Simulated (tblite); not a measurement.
Geometry relaxation of C$_{3}$H$_{7}$F$_{2}$O$_{2}$Si (part 1 of 2)

C$_{3}$H$_{7}$F$_{2}$O$_{2}$Si, multiplicity 2, SMILES FC(F)OC[CH]O[SiH3], computed with GFN2-xTB geometry optimisation, gas phase (tblite 0.8.0).

It belongs to a series of runs on one base structure; here: H added to sp2 C.

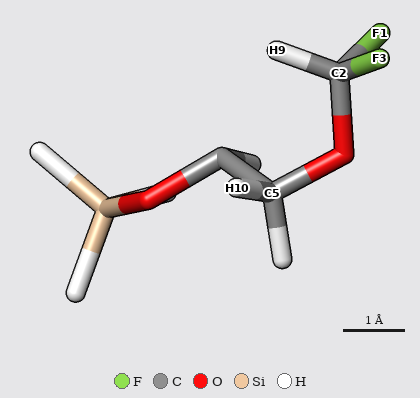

Fig. 1: The input geometry (stick view, seen at a tilt; atoms are numbered from 1 in the order of the input). Bond lengths as drawn: C–C 1.51 Å, C–F 1.37 to 1.39 Å, C–H 1.10 to 1.13 Å, C–O 1.37 to 1.41 Å, H–Si 1.47 to 1.49 Å and O–Si 1.73 Å.

Summary:

- outcome: converged
- total energy: −797.5818 eV
- hardware: 1 CPU thread, shared host
- wall time: 4.2 s
- peak memory: 0.18 GiB

Input file:
```
{"job": {"kind": "relax", "xc": "GFN2-xTB", "basis": "xTB"}, "charge": 0, "multiplicity": 2}
F     -2.649200    -1.089900     1.195800
C     -2.520800    -0.250400     0.094700
F     -3.772100    -0.090400    -0.431500
O     -1.764000    -0.895100    -0.853200
C     -0.672500    -0.191200    -1.280500
C      0.224500     0.090100    -0.104900
O      1.313300     0.819000    -0.634000
Si     2.783000     0.499200     0.215300
H     -2.133800     0.749000     0.382400
H     -0.923600     0.782900    -1.729600
H     -0.125700    -0.794600    -2.063000
H      0.601000    -0.859300     0.365900
H      2.677100    -0.742300     1.007800
H      3.829600     0.394500    -0.839900
H      3.128600     1.586300     1.147100
```

The first line tells a small driver script what to run in tblite; the rest is the geometry in Å.

Launched with:
```bash
OMP_NUM_THREADS=1 python <driver script> task.json out
```

What the program printed:
```
step      E/eV     max force
  0    -796.54576    3.157
  1    -796.88272    1.945
  2    -797.07700    0.951
  3    -797.14522    0.993
  4    -797.20456    0.562
  5    -797.23539    0.514
  6    -797.26553    0.443
  7    -797.28376    0.332
  8    -797.29619    0.296
  9    -797.30673    0.338
 10    -797.31780    0.360
 11    -797.33018    0.314
 12    -797.34229    0.233
 13    -797.35196    0.214
 14    -797.35972    0.229
 15    -797.36623    0.182
 16    -797.37074    0.167
 17    -797.37450    0.170
 18    -797.37895    0.192
 19    -797.38443    0.220
 20    -797.39046    0.218
 21    -797.39589    0.190
 22    -797.40018    0.140
 23    -797.40378    0.150
 24    -797.40720    0.146
 25    -797.40984    0.111
 26    -797.41147    0.099
 27    -797.41276    0.088
 28    -797.41425    0.099
 29    -797.41598    0.095
 30    -797.41753    0.107
 31    -797.41864    0.098
 32    -797.41950    0.069
 33    -797.42026    0.076
 34    -797.42089    0.067
 35    -797.42136    0.056
 36    -797.42177    0.057
 37    -797.42227    0.075
 38    -797.42285    0.077
 39    -797.42350    0.063
 40    -797.42416    0.069
 41    -797.42484    0.066
 42    -797.42557    0.077
 43    -797.42638    0.073
 44    -797.42737    0.082
 45    -797.42873    0.092
 46    -797.43044    0.118
 47    -797.43208    0.101
 48    -797.43329    0.090
 49    -797.43411    0.086
 50    -797.43501    0.077
 51    -797.43612    0.090
 52    -797.43724    0.075
 53    -797.43822    0.064
 54    -797.43908    0.065
 55    -797.43992    0.060
 56    -797.44099    0.078
 57    -797.44193    0.068
 58    -797.44272    0.068
 59    -797.44351    0.073
 60    -797.44441    0.076
 61    -797.44529    0.099
 62    -797.44596    0.072
 63    -797.44640    0.049
 64    -797.44680    0.049
 65    -797.44737    0.059
 66    -797.44817    0.068
 67    -797.44936    0.092
 68    -797.45073    0.115
 69    -797.45190    0.091
 70    -797.45262    0.056
 71    -797.45312    0.053
 72    -797.45376    0.061
 73    -797.45492    0.101
 74    -797.45649    0.098
 75    -797.45807    0.172
 76    -797.45970    0.124
 77    -797.46071    0.226
 78    -797.46245    0.072
 79    -797.46352    0.110
 80    -797.46451    0.125
 81    -797.46617    0.088
 82    -797.46727    0.085
 83    -797.46875    0.099
 84    -797.47007    0.099
 85    -797.47144    0.083
 86    -797.47306    0.081
 87    -797.47541    0.145
 88    -797.47740    0.126
 89    -797.47929    0.097
 90    -797.48008    0.236
 91    -797.48183    0.080
 92    -797.48291    0.081
 93    -797.48428    0.076
 94    -797.48525    0.093
 95    -797.48612    0.105
 96    -797.48699    0.084
 97    -797.48797    0.096
 98    -797.48908    0.112
 99    -797.49110    0.168
100    -797.49424    0.182
101    -797.49268    0.424
102    -797.50114    0.174
103    -797.50487    0.124
104    -797.50323    0.290
105    -797.51037    0.205
106    -797.51247    0.152
107    -797.51028    0.322
108    -797.51704    0.096
109    -797.51879    0.132
110    -797.52020    0.265
111    -797.52356    0.105
112    -797.52507    0.079
113    -797.52778    0.140
114    -797.52893    0.057
115    -797.52950    0.094
116    -797.53009    0.071
117    -797.53064    0.077
118    -797.53149    0.065
119    -797.53239    0.138
120    -797.53330    0.057
121    -797.53392    0.064
122    -797.53438    0.079
123    -797.53479    0.078
124    -797.53526    0.054
125    -797.53588    0.065
126    -797.53680    0.081
127    -797.53784    0.102
128    -797.53888    0.117
129    -797.54074    0.122
130    -797.54376    0.097
131    -797.54624    0.144
132    -797.54964    0.221
133    -797.54623    0.297
134    -797.55422    0.162
135    -797.55655    0.140
136    -797.56003    0.171
137    -797.56210    0.124
138    -797.56295    0.084
139    -797.56433    0.106
140    -797.56500    0.058
141    -797.56549    0.041
142    -797.56589    0.044
143    -797.56627    0.050
144    -797.56674    0.061
145    -797.56726    0.070
146    -797.56780    0.053
147    -797.56837    0.075
148    -797.56901    0.070
149    -797.56956    0.078
150    -797.56997    0.047
151    -797.57035    0.043
152    -797.57060    0.035
153    -797.57086    0.037
154    -797.57109    0.035
155    -797.57130    0.034
156    -797.57154    0.037
157    -797.57181    0.038
158    -797.57211    0.040
159    -797.57246    0.048
160    -797.57291    0.056
161    -797.57338    0.053
162    -797.57379    0.053
163    -797.57410    0.043
164    -797.57435    0.046
165    -797.57456    0.048
166    -797.57478    0.039
167    -797.57503    0.036
168    -797.57532    0.037
169    -797.57560    0.031
170    -797.57582    0.030
171    -797.57596    0.028
172    -797.57607    0.027
173    -797.57621    0.028
174    -797.57641    0.039
175    -797.57667    0.046
176    -797.57697    0.043
177    -797.57722    0.037
178    -797.57742    0.038
179    -797.57760    0.036
180    -797.57772    0.029
181    -797.57784    0.019
182    -797.57792    0.019
183    -797.57799    0.020
184    -797.57806    0.020
185    -797.57821    0.022
186    -797.57833    0.023
187    -797.57851    0.023
188    -797.57868    0.022
189    -797.57882    0.017
190    -797.57888    0.015
191    -797.57891    0.020
192    -797.57896    0.011
193    -797.57900    0.013
194    -797.57904    0.018
195    -797.57908    0.022
196    -797.57912    0.024
197    -797.57918    0.024
198    -797.57925    0.022
199    -797.57936    0.028
200    -797.57953    0.040
201    -797.57983    0.053
202    -797.58024    0.060
203    -797.58074    0.053
204    -797.58122    0.035
205    -797.58149    0.029
206    -797.58160    0.022
207    -797.58171    0.018
208    -797.58176    0.009
```

Trajectory as extended XYZ (Å, eV, eV/Å), 14 of the 209 frames kept, from step=0 to step=208:
```
15
Properties=species:S:1:pos:R:3:forces:R:3 step=0 energy=-796.54576
F    -2.6492   -1.0899    1.1958   -0.0100   1.1530  -1.0100
C    -2.5208   -0.2504    0.0947   -0.2680  -1.2510  -0.4750
F    -3.7721   -0.0904   -0.4315    0.3730  -0.0310   0.6590
O    -1.7640   -0.8951   -0.8532   -1.7540  -0.4780   0.6730
C    -0.6725   -0.1912   -1.2805    1.2550   0.8530  -0.1490
C     0.2245    0.0901   -0.1049    2.3670  -0.6700  -1.9780
O     1.3133    0.8190   -0.6340    0.5730  -1.1080   2.4700
Si    2.7830    0.4992    0.2153    0.1310   0.5800  -0.7740
H    -2.1338    0.7490    0.3824   -0.1210  -0.4220   0.2270
H    -0.9236    0.7829   -1.7296   -0.1880  -0.0990  -0.2240
H    -0.1257   -0.7946   -2.0630   -0.5570   0.2880   0.6500
H     0.6010   -0.8593    0.3659   -0.9050   1.0430   0.1370
H     2.6771   -0.7423    1.0078   -0.0340   0.1990  -0.2640
H     3.8296    0.3945   -0.8399   -0.5790   0.0270   0.2730
H     3.1286    1.5863    1.1471   -0.2840  -0.0840  -0.2160
15
Properties=species:S:1:pos:R:3:forces:R:3 step=16 energy=-797.37074
F    -2.6430   -1.0672    1.1462   -0.0330   0.0000  -0.0280
C    -2.5464   -0.2674    0.0590   -0.0130   0.0310   0.0050
F    -3.8181   -0.0767   -0.3644   -0.0190  -0.0200   0.0680
O    -1.8266   -0.8649   -0.9073   -0.0690   0.1100  -0.0860
C    -0.6563   -0.1823   -1.3541   -0.0160  -0.0170   0.0400
C     0.3167   -0.0534   -0.2351   -0.0630   0.0160  -0.0360
O     1.4222    0.6870   -0.4009    0.0320  -0.1570   0.0480
Si    2.9113    0.5208    0.2740    0.0170   0.0120  -0.0650
H    -2.1551    0.7078    0.4044    0.0410  -0.0180  -0.0550
H    -0.9040    0.8033   -1.7853   -0.0010  -0.0800   0.0710
H    -0.3117   -0.8240   -2.1833    0.1150   0.0490   0.0960
H     0.3050   -0.8025    0.5435    0.0190   0.0200  -0.0610
H     2.9460   -0.7263    1.0291    0.0210  -0.0210   0.0790
H     3.8042    0.4694   -0.8698    0.0540   0.0270  -0.1240
H     3.1513    1.6843    1.1164   -0.0840   0.0500   0.0480
15
Properties=species:S:1:pos:R:3:forces:R:3 step=32 energy=-797.41950
F    -2.5848   -1.0845    1.0873   -0.0060   0.0210   0.0150
C    -2.5709   -0.2348    0.0294   -0.0260   0.0200   0.0140
F    -3.8657   -0.0511   -0.2964   -0.0480  -0.0090   0.0260
O    -1.9127   -0.7726   -1.0123    0.0340   0.0560   0.0230
C    -0.6659   -0.1749   -1.3408    0.0540  -0.0270  -0.0160
C     0.2774   -0.1195   -0.1850    0.0060   0.0220  -0.0350
O     1.4743    0.4201   -0.4311   -0.0080  -0.0040   0.0010
Si    2.9456    0.5041    0.2699   -0.0300   0.0000  -0.0290
H    -2.1620    0.7288    0.3870   -0.0050  -0.0150  -0.0090
H    -0.8187    0.8330   -1.7639    0.0040  -0.0470   0.0400
H    -0.2779   -0.8153   -2.1453    0.0120  -0.0100  -0.0670
H     0.1791   -0.8309    0.6202    0.0120   0.0020   0.0080
H     3.1973   -0.6759    1.0938    0.0010  -0.0060   0.0190
H     3.7690    0.5640   -0.9282    0.0310   0.0310   0.0050
H     3.0115    1.7173    1.0876   -0.0330  -0.0360   0.0050
15
Properties=species:S:1:pos:R:3:forces:R:3 step=48 energy=-797.43329
F    -2.5227   -1.0008    1.1299    0.0100   0.0120   0.0590
C    -2.5757   -0.1927    0.0394    0.0100  -0.0210   0.0370
F    -3.8865   -0.0796   -0.2498    0.0170   0.0300   0.0130
O    -1.9335   -0.7459   -1.0026   -0.0050  -0.0510   0.0270
C    -0.6685   -0.2040   -1.3509    0.0010   0.0020  -0.0520
C     0.3251   -0.1926   -0.2408   -0.0280   0.0000  -0.0090
O     1.5304    0.3060   -0.5335   -0.0070  -0.0040   0.0180
Si    2.9403    0.5019    0.2689    0.0100  -0.0450   0.0130
H    -2.1925    0.7965    0.3506   -0.0200   0.0260  -0.0210
H    -0.7914    0.8165   -1.7481    0.0020   0.0370  -0.0370
H    -0.3514   -0.8458   -2.1851    0.0790   0.0050  -0.0420
H     0.2062   -0.8237    0.6239   -0.0060  -0.0120  -0.0160
H     3.2351   -0.6851    1.0719    0.0130  -0.0090  -0.0130
H     3.8348    0.6981   -0.8618   -0.0540   0.0120   0.0150
H     2.8458    1.6592    1.1602   -0.0190   0.0180   0.0080
15
Properties=species:S:1:pos:R:3:forces:R:3 step=64 energy=-797.44680
F    -2.4069   -0.8445    1.2200    0.0190   0.0060  -0.0120
C    -2.5331   -0.1526    0.0575   -0.0160   0.0020  -0.0150
F    -3.8565   -0.1091   -0.1862   -0.0210   0.0070   0.0350
O    -1.9173   -0.7762   -0.9621   -0.0290  -0.0200  -0.0220
C    -0.6766   -0.2291   -1.3857    0.0120  -0.0200   0.0120
C     0.3418   -0.2352   -0.2999    0.0110  -0.0360   0.0110
O     1.5585    0.2337   -0.5853   -0.0020   0.0440  -0.0220
Si    2.9127    0.4859    0.2961   -0.0040  -0.0020   0.0040
H    -2.1778    0.8760    0.2527   -0.0020   0.0230  -0.0030
H    -0.8251    0.7938   -1.7733    0.0260  -0.0140  -0.0090
H    -0.3863   -0.8658   -2.2345    0.0150   0.0090  -0.0070
H     0.2023   -0.8549    0.5694   -0.0020  -0.0030   0.0110
H     3.2821   -0.7240    1.0332    0.0050   0.0040  -0.0280
H     3.8149    0.8472   -0.7852   -0.0340  -0.0140   0.0160
H     2.6630    1.5627    1.2558    0.0220   0.0160   0.0290
15
Properties=species:S:1:pos:R:3:forces:R:3 step=80 energy=-797.46451
F    -2.0709   -0.5023    1.2699   -0.0210  -0.0020  -0.0280
C    -2.4645   -0.0405    0.0490   -0.0120   0.0240   0.0170
F    -3.7995   -0.1699    0.0380    0.0160   0.0330  -0.0120
O    -1.9518   -0.7613   -0.9641    0.0130   0.0110   0.0140
C    -0.6774   -0.3344   -1.4352   -0.0080  -0.0170   0.0020
C     0.3731   -0.4202   -0.3883    0.0450   0.0950  -0.0680
O     1.5119    0.2462   -0.5923   -0.0620   0.0120  -0.0070
Si    2.8214    0.4999    0.3521    0.0460  -0.0060   0.0050
H    -2.2044    1.0376    0.0212   -0.0450  -0.0280   0.0040
H    -0.7397    0.6964   -1.8273    0.0110  -0.0150   0.0150
H    -0.4773   -0.9963   -2.2906   -0.0220  -0.0350   0.0230
H     0.2231   -0.9691    0.5208    0.0060  -0.0740  -0.0050
H     3.3213   -0.7822    0.8453    0.0540  -0.0170   0.0090
H     3.6636    1.1672   -0.6240   -0.0010  -0.0060  -0.0140
H     2.4667    1.3369    1.4979   -0.0200   0.0250   0.0430
```

Hardware used: one thread of Intel Xeon at 2.5 GHz. The machine was shared with other jobs.
